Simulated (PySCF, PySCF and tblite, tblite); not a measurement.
# C3H5FSi: telling isomers apart by computed NMR

Can the signals of one isomer of C3H5FSi be assigned among several candidates?

Programs: PySCF 2.14.0 with density-fitted response routines of our own, and tblite 0.8.0. All values are computed, except where a source is named. Atoms count from 0 throughout.

### 1 The starting structure

10 atoms, charge 0, multiplicity 1; geometry from: MMFF94s geometry. This is the first candidate.

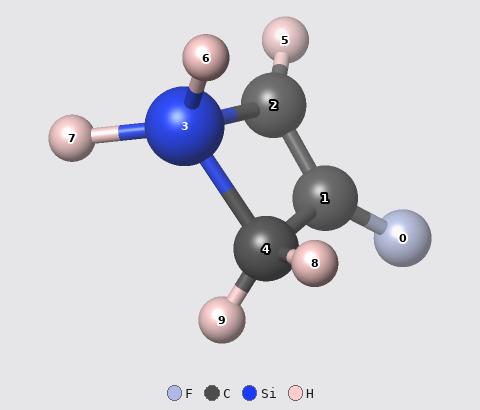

The starting geometry (fluorine light blue, carbon dark grey, silicon blue, hydrogen pink), atoms numbered.

### 2 GFN2-xTB relaxation, isomer A, conformer 1

What the job is given:

```
{"job": {"xc": "GFN2-xTB", "basis": "xTB", "kind": "relax"}, "charge": 0, "multiplicity": 1}
F     -2.484100    -0.404300     0.265900
C     -1.184500    -0.109000     0.141700
C     -0.502400     1.026500     0.437000
Si     1.160400     0.421700    -0.057700
C     -0.017200    -1.015100    -0.338200
H     -0.869700     1.982600     0.814400
H      1.703600     1.070600    -1.271300
H      2.094500     0.262700     1.104400
H     -0.076300    -1.332900    -1.390400
H      0.184500    -1.898000     0.271700
```

Started as:

```console
OMP_NUM_THREADS=1 python ens_run.py task.json out
```

The driver reads the study from task.json and runs its stages one after another.

What it wrote:

```text
step      E/eV     max force
  0    -417.99786    2.360
  1    -418.12076    1.004
  2    -418.15734    0.726
  3    -418.20813    0.755
  4    -418.23838    0.623
  5    -418.26289    0.363
  6    -418.27046    0.326
  7    -418.27675    0.240
  8    -418.28042    0.206
  9    -418.28268    0.127
 10    -418.28380    0.112
 11    -418.28465    0.095
 12    -418.28543    0.090
 13    -418.28617    0.069
 14    -418.28670    0.072
 15    -418.28698    0.048
 16    -418.28716    0.038
 17    -418.28716    0.038
 18    -418.28724    0.028
 19    -418.28734    0.017
 20    -418.28737    0.017
 21    -418.28740    0.012
 22    -418.28740    0.013
 23    -418.28741    0.008
 24    -418.28742    0.007
 25    -418.28742    0.005
 26    -418.28742    0.004
```

The energy fell by 0.290 eV, and the atoms moved 0.09 Å (root mean square).

### 3 Shieldings, isomer A, conformer 1: PBE0/pcSseg-1

What the job is given:

```
{"job": {"xc": "PBE0", "basis": "pcSseg-1", "kind": "nmr", "pop": true}, "charge": 0, "multiplicity": 1}
F     -2.380408    -0.447386     0.231233
C     -1.089052    -0.090273     0.144064
C     -0.528586     1.078199     0.451021
Si     1.185921     0.464512    -0.037201
C     -0.021011    -1.012799    -0.343009
H     -1.011888     1.960764     0.830188
H      1.781486     1.034892    -1.241453
H      2.154388     0.260360     1.035473
H     -0.174586    -1.342752    -1.368823
H      0.092618    -1.900863     0.275980
```

What it wrote:

```text
coarse grid: 9072 points
cycle   1  E = -506.1306348180  dE =  6.336e-01  |g| = 5.309e-01  |ddm| = 2.865e+00
cycle   2  E = -506.0932615860  dE =  3.737e-02  |g| = 6.838e-01  |ddm| = 8.489e-01
cycle   3  E = -506.1877575701  dE = -9.450e-02  |g| = 7.715e-02  |ddm| = 4.920e-01
cycle   4  E = -506.1889558637  dE = -1.198e-03  |g| = 3.903e-02  |ddm| = 9.778e-02
cycle   5  E = -506.1893345608  dE = -3.787e-04  |g| = 6.356e-03  |ddm| = 3.471e-02
cycle   6  E = -506.1893388345  dE = -4.274e-06  |g| = 3.619e-03  |ddm| = 6.826e-03
cycle   7  E = -506.1893416001  dE = -2.766e-06  |g| = 2.765e-04  |ddm| = 2.949e-03
final grid: 84016 points
cycle   8  E = -506.2250224363  dE = -1.917e-05  |g| = 6.223e-03  |ddm| = 1.845e-02
cycle   9  E = -506.2250139057  dE =  8.531e-06  |g| = 9.026e-03  |ddm| = 1.182e-02
cycle  10  E = -506.2250316297  dE = -1.772e-05  |g| = 7.839e-04  |ddm| = 6.818e-03
cycle  11  E = -506.2250317197  dE = -8.993e-08  |g| = 2.022e-04  |ddm| = 6.944e-04
cycle  12  E = -506.2250317269  dE = -7.206e-09  |g| = 3.603e-05  |ddm| = 2.033e-04
cycle  13  E = -506.2250317270  dE = -1.685e-10  |g| = 2.512e-05  |ddm| = 5.164e-05
converged SCF energy = -506.2250317270

GIAO shielding tensors (ppm)
atom      isotropic    diamagn.    paramagn.     s11        s22        s33       span
  0 F      206.153     473.651    -267.498     64.217    265.923    288.319    224.102
  1 C       12.856     253.565    -240.709    -95.423     64.165     69.825    165.248
  2 C       79.915     260.778    -180.863     -8.961    104.339    144.367    153.328
  3 Si     425.522     879.520    -453.998    368.342    415.580    492.645    124.303
  4 C      164.708     255.391     -90.683    145.502    159.341    189.281     43.778
  5 H       26.976      31.193      -4.217     24.720     24.946     31.264      6.544
  6 H       27.298      28.493      -1.195     23.887     25.251     32.756      8.869
  7 H       27.298      28.493      -1.195     23.889     25.248     32.758      8.869
  8 H       29.514      30.362      -0.848     26.465     26.738     35.339      8.874
  9 H       29.513      30.367      -0.855     26.470     26.736     35.333      8.863
```

Wall time 8.2 s (1 thread of Arm Neoverse V1, shared host).

Key values: HOMO -7.55 eV, LUMO 0.22 eV; dipole 1.58 D.

### 4 Single-point energy, isomer A, conformer 1: TPSS/def2-TZVP

Changed since step 3:

```diff
@@ -1,2 +1,2 @@
-{"job": {"xc": "PBE0", "basis": "pcSseg-1", "kind": "nmr", "pop": true}, "charge": 0, "multiplicity": 1}
+{"job": {"xc": "TPSS", "basis": "def2-TZVP", "kind": "sp"}, "charge": 0, "multiplicity": 1}
 F     -2.380408    -0.447386     0.231233
```

What it wrote:

```text
coarse grid: 39616 points
cycle   1  E = -506.6790153583  dE =  5.188e-01  |g| = 6.624e-01  |ddm| = 2.640e+00
cycle   2  E = -506.5189276818  dE =  1.601e-01  |g| = 1.036e+00  |ddm| = 1.539e+00
cycle   3  E = -506.7665760879  dE = -2.476e-01  |g| = 1.422e-01  |ddm| = 1.082e+00
cycle   4  E = -506.7697313094  dE = -3.155e-03  |g| = 9.642e-02  |ddm| = 1.751e-01
cycle   5  E = -506.7721514404  dE = -2.420e-03  |g| = 1.606e-02  |ddm| = 9.155e-02
cycle   6  E = -506.7721848755  dE = -3.344e-05  |g| = 9.644e-03  |ddm| = 1.727e-02
cycle   7  E = -506.7722038642  dE = -1.899e-05  |g| = 5.165e-04  |ddm| = 6.982e-03
cycle   8  E = -506.7722039031  dE = -3.892e-08  |g| = 3.775e-04  |ddm| = 9.161e-04
final grid: 84016 points
cycle   9  E = -506.7722201248  dE = -1.305e-08  |g| = 5.588e-04  |ddm| = 3.961e-03
cycle  10  E = -506.7722199695  dE =  1.553e-07  |g| = 9.424e-04  |ddm| = 1.189e-03
cycle  11  E = -506.7722202076  dE = -2.381e-07  |g| = 1.480e-04  |ddm| = 7.521e-04
cycle  12  E = -506.7722202129  dE = -5.340e-09  |g| = 2.893e-05  |ddm| = 1.309e-04
cycle  13  E = -506.7722202132  dE = -2.283e-10  |g| = 2.998e-06  |ddm| = 2.902e-05
converged SCF energy = -506.7722202132
```

Run time: 21 s. Hardware: 1 thread of Arm Neoverse V1, shared host.

Key values: HOMO -6.40 eV, LUMO -0.64 eV; dipole 1.29 D.

### 5 Averages, isomer A: properties at PBE0/pcSseg-1

What the job is given:

```
{"job": {"study": "conf", "smiles": "FC1=C[SiH2]C1", "search": {"seed": 4844, "n_embed": 60, "ff_keep": 14, "window": 2.5, "nmax": 6, "temps": [250, 298.15, 350], "t_ref": 298.15, "order": 0.002}, "level": {"nmr": {"xc": "PBE0", "basis": "pcSseg-1"}, "sp": {"xc": "TPSS", "basis": "def2-TZVP"}}, "kind": "conf"}, "charge": 0, "multiplicity": 1}
F     -2.380408    -0.447386     0.231233
C     -1.089052    -0.090273     0.144064
C     -0.528586     1.078199     0.451021
Si     1.185921     0.464512    -0.037201
C     -0.021011    -1.012799    -0.343009
H     -1.011888     1.960764     0.830188
H      1.781486     1.034892    -1.241453
H      2.154388     0.260360     1.035473
H     -0.174586    -1.342752    -1.368823
H      0.092618    -1.900863     0.275980
```

What it wrote:

```text
conformer  sym    E(xTB)   E(DFT)   G(298.15 K)  weight  dipole/D
    1     Cs      0.000    0.000    0.000   1.0000    1.285

mean shielding (ppm) by class
class atoms           250 K   298.15 K      350 K
  0 F  0            206.153    206.153    206.153
  1 C  1             12.856     12.856     12.856
  2 C  2             79.915     79.915     79.915
  3 Si 3            425.522    425.522    425.522
  4 C  4            164.708    164.708    164.708
  5 H  5             26.976     26.976     26.976
  6 H  6,7           27.298     27.298     27.298
  7 H  8,9           29.513     29.513     29.513
```

The search (ETKDG and KDG, MMFF94s, GFN2-xTB) embedded 60 structures, kept 1 distinct ones after the force field and 1 after xTB; 1 was carried on (window 2.5 kcal/mol at the search's own energies). Energies: TPSS/def2-TZVP with D3(BJ).

Conformer by conformer (298 K):

```csv
no.,group,mirror pair,ΔE xTB,ΔE DFT,ΔG,weight (%),μ (D),"A, B, C (GHz)"
1,Cs,no,0.00,0.00,0.00,100.0,1.28,"10.66, 2.84, 2.34"
```

Energies in kcal/mol. ΔG holds xTB vibrations and rotation, symmetry numbers and mirror pairs.

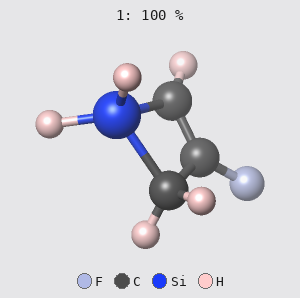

The one conformer.

Shifts against references run at the same level (¹³C TMS 186.9, ¹⁹F CFCl3 170.9, ²⁹Si TMS 349.2, ¹H TMS 31.72 ppm of shielding), by class of atoms, at 298 K:

```csv
atoms,environment,average
C1,fully substituted alkene carbon,174.1
C2,alkene CH,107.0
C4,allylic sp3 CH2 bonded to Si,22.2
H5,hydrogen on an alkene CH,4.74
"H6, H7","hydrogen on a silicon bonded to 2 C, in a 4-membered ring",4.42
"H8, H9",hydrogen on an allylic sp3 CH2 bonded to Si,2.20
F0,vinylic fluorine,-35.2
Si3,"silicon bonded to 2 C, 2 H, in a 4-membered ring",-76.4
```

Effective distances for nuclear Overhauser effects, ⟨r⁻⁶⟩^(−1/6) over all pairs of two classes (Å): H6···H8 3.30; H5···H6 3.60.

### 6 GFN2-xTB relaxation, isomer B, conformer 1

What the job is given:

```
{"job": {"xc": "GFN2-xTB", "basis": "xTB", "kind": "relax"}, "charge": 0, "multiplicity": 1}
C      2.456700    -0.059100    -0.113000
C      1.299300     0.304400    -0.028500
C     -0.081000     0.750200     0.103000
F     -0.228200     1.338100     1.322100
Si    -1.369600    -0.584700    -0.065900
H      3.459700    -0.368900    -0.189500
H     -0.280300     1.543500    -0.641200
H     -2.741200    -0.032200     0.071300
H     -1.199500    -1.671000     0.936000
H     -1.306900    -1.215700    -1.417000
```

What it wrote:

```text
step      E/eV     max force
  0    -417.49323    2.369
  1    -417.51448    5.077
  2    -417.61260    0.896
  3    -417.62297    0.224
  4    -417.62653    0.228
  5    -417.63189    0.389
  6    -417.63475    0.276
  7    -417.63662    0.119
  8    -417.63782    0.128
  9    -417.63909    0.159
 10    -417.64019    0.115
 11    -417.64093    0.067
 12    -417.64130    0.060
 13    -417.64150    0.059
 14    -417.64169    0.043
 15    -417.64199    0.053
 16    -417.64235    0.061
 17    -417.64265    0.058
 18    -417.64282    0.035
 19    -417.64282    0.035
 20    -417.64288    0.066
 21    -417.64317    0.067
 22    -417.64339    0.041
 23    -417.64349    0.031
 24    -417.64358    0.036
 25    -417.64372    0.047
 26    -417.64387    0.044
 27    -417.64398    0.034
 28    -417.64409    0.036
 29    -417.64424    0.054
 30    -417.64446    0.079
 31    -417.64472    0.073
 32    -417.64492    0.036
 33    -417.64503    0.026
 34    -417.64512    0.041
 35    -417.64524    0.059
 36    -417.64540    0.058
 37    -417.64553    0.032
 38    -417.64560    0.021
 39    -417.64563    0.015
 40    -417.64565    0.014
 41    -417.64567    0.009
 42    -417.64568    0.009
 43    -417.64568    0.004
 44    -417.64568    0.004
```

Relaxing gained 0.152 eV and moved the atoms by 0.08 Å on average (rms).

### 7 Shieldings, isomer B, conformer 1: PBE0/pcSseg-1

What the job is given:

```
{"job": {"xc": "PBE0", "basis": "pcSseg-1", "kind": "nmr", "pop": false}, "charge": 0, "multiplicity": 1}
C      2.386395    -0.096753    -0.111877
C      1.263308     0.314286    -0.046773
C     -0.092678     0.785028     0.089556
F     -0.273483     1.365321     1.346809
Si    -1.380490    -0.645724    -0.086835
H      3.372200    -0.445601    -0.193708
H     -0.274270     1.592053    -0.631917
H     -2.697980    -0.039281     0.093032
H     -1.087282    -1.629670     0.950357
H     -1.206838    -1.195005    -1.431173
```

What it wrote:

```text
coarse grid: 9072 points
cycle   1  E = -506.0807017828  dE =  4.399e-01  |g| = 5.133e-01  |ddm| = 2.938e+00
cycle   2  E = -506.0509046754  dE =  2.980e-02  |g| = 6.929e-01  |ddm| = 1.140e+00
cycle   3  E = -506.1284734001  dE = -7.757e-02  |g| = 9.987e-02  |ddm| = 6.488e-01
cycle   4  E = -506.1300243550  dE = -1.551e-03  |g| = 5.527e-02  |ddm| = 1.076e-01
cycle   5  E = -506.1307002998  dE = -6.759e-04  |g| = 1.757e-02  |ddm| = 4.448e-02
cycle   6  E = -506.1307705855  dE = -7.029e-05  |g| = 2.958e-03  |ddm| = 1.633e-02
cycle   7  E = -506.1307728578  dE = -2.272e-06  |g| = 6.195e-04  |ddm| = 3.592e-03
final grid: 84016 points
cycle   8  E = -506.1675106370  dE = -2.120e-05  |g| = 5.246e-03  |ddm| = 3.323e-02
cycle   9  E = -506.1675065885  dE =  4.049e-06  |g| = 7.410e-03  |ddm| = 1.048e-02
cycle  10  E = -506.1675163369  dE = -9.748e-06  |g| = 9.314e-04  |ddm| = 5.394e-03
cycle  11  E = -506.1675164854  dE = -1.485e-07  |g| = 4.225e-04  |ddm| = 9.970e-04
cycle  12  E = -506.1675165255  dE = -4.005e-08  |g| = 1.465e-04  |ddm| = 3.581e-04
cycle  13  E = -506.1675165303  dE = -4.841e-09  |g| = 1.537e-05  |ddm| = 1.275e-04
cycle  14  E = -506.1675165304  dE = -4.525e-11  |g| = 3.638e-06  |ddm| = 2.100e-05
converged SCF energy = -506.1675165304

GIAO shielding tensors (ppm)
atom      isotropic    diamagn.    paramagn.     s11        s22        s33       span
  0 C       96.458     257.006    -160.549     31.011     45.923    212.439    181.428
  1 C      102.295     264.272    -161.977     -1.857      6.180    302.561    304.417
  2 C      109.166     242.099    -132.932     64.444     89.485    173.570    109.127
  3 F      418.262     472.284     -54.022    352.876    422.298    479.612    126.736
  4 Si     413.885     878.331    -464.446    387.598    401.767    452.289     64.692
  5 H       29.097      33.769      -4.672     24.920     25.160     37.212     12.293
  6 H       26.118      27.215      -1.097     23.410     25.777     29.166      5.756
  7 H       27.565      28.075      -0.511     24.422     25.527     32.744      8.322
  8 H       27.628      28.289      -0.662     24.624     26.435     31.824      7.201
  9 H       27.777      28.258      -0.482     24.691     26.080     32.559      7.868
```

Wall time 6.3 s (1 thread of Arm Neoverse V1, shared host).

Key values: HOMO -7.79 eV, LUMO -0.04 eV; dipole 1.82 D.

### 8 Single-point energy, isomer B, conformer 1: TPSS/def2-TZVP

Changed since step 7:

```diff
@@ -1,2 +1,2 @@
-{"job": {"xc": "PBE0", "basis": "pcSseg-1", "kind": "nmr", "pop": false}, "charge": 0, "multiplicity": 1}
+{"job": {"xc": "TPSS", "basis": "def2-TZVP", "kind": "sp"}, "charge": 0, "multiplicity": 1}
 C      2.386395    -0.096753    -0.111877
```

What it wrote:

```text
coarse grid: 39616 points
cycle   1  E = -506.6505311220  dE =  3.628e-01  |g| = 6.036e-01  |ddm| = 3.134e+00
cycle   2  E = -506.5476880369  dE =  1.028e-01  |g| = 9.851e-01  |ddm| = 4.632e+00
cycle   3  E = -506.7131236632  dE = -1.654e-01  |g| = 1.866e-01  |ddm| = 3.710e+00
cycle   4  E = -506.7182253313  dE = -5.102e-03  |g| = 8.957e-02  |ddm| = 2.276e-01
cycle   5  E = -506.7196519728  dE = -1.427e-03  |g| = 5.003e-02  |ddm| = 1.400e-01
cycle   6  E = -506.7202540645  dE = -6.021e-04  |g| = 8.325e-03  |ddm| = 5.747e-02
cycle   7  E = -506.7202743180  dE = -2.025e-05  |g| = 1.766e-03  |ddm| = 1.464e-02
cycle   8  E = -506.7202750853  dE = -7.673e-07  |g| = 4.394e-04  |ddm| = 4.000e-03
final grid: 84016 points
cycle   9  E = -506.7202892468  dE = -4.791e-08  |g| = 6.777e-04  |ddm| = 1.170e-02
cycle  10  E = -506.7202891221  dE =  1.247e-07  |g| = 1.001e-03  |ddm| = 2.564e-03
cycle  11  E = -506.7202893555  dE = -2.334e-07  |g| = 1.209e-04  |ddm| = 1.104e-03
cycle  12  E = -506.7202893578  dE = -2.323e-09  |g| = 1.665e-05  |ddm| = 3.698e-04
cycle  13  E = -506.7202893578  dE = -2.240e-11  |g| = 1.216e-05  |ddm| = 3.687e-05
converged SCF energy = -506.7202893578
```

It took 20 s on 1 thread of Arm Neoverse V1, shared host.

Key values: HOMO -6.56 eV, LUMO -0.96 eV; dipole 1.59 D.

[end of part 1 of 4]
